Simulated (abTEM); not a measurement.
# Simulated microscope pictures of PbF₂ along [001]

PbF₂ in the cubic space group Fm3̄m, with a = 5.961 Å. Multislice simulation (abTEM) with 200 keV electrons focused to a probe of 18 mrad half-angle, through 24 Å of crystal along [001], averaged over 2 snapshots of vibrating atoms. The potential is that of free atoms plus the change by bonding from a PBE density from GPAW (a 550 eV cutoff and 6 × 6 × 6 k-points). Columns that are equal by symmetry are averaged.

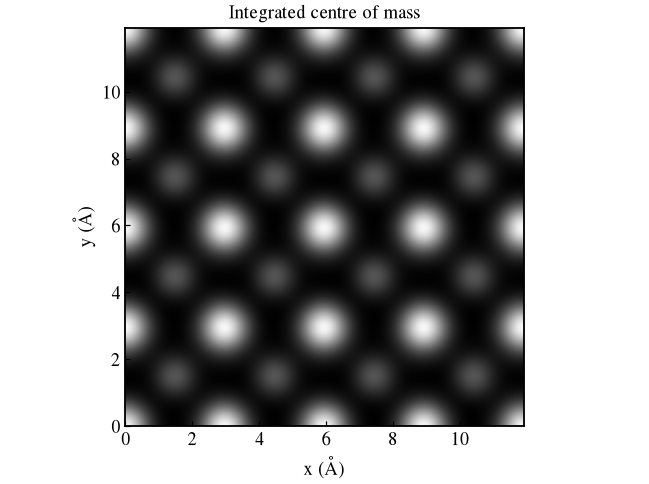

The integrated centre-of-mass signal is built from the deflection of the beam and is bright on the atoms; here the Pb column is the brightest and F the faintest of the columns. In the length of one repeat the F column holds two atoms and the Pb column one.

Cost of the run (abTEM, STEM image, PbF2): 15 s of wall time on 1 thread of Arm Neoverse V2, shared host.
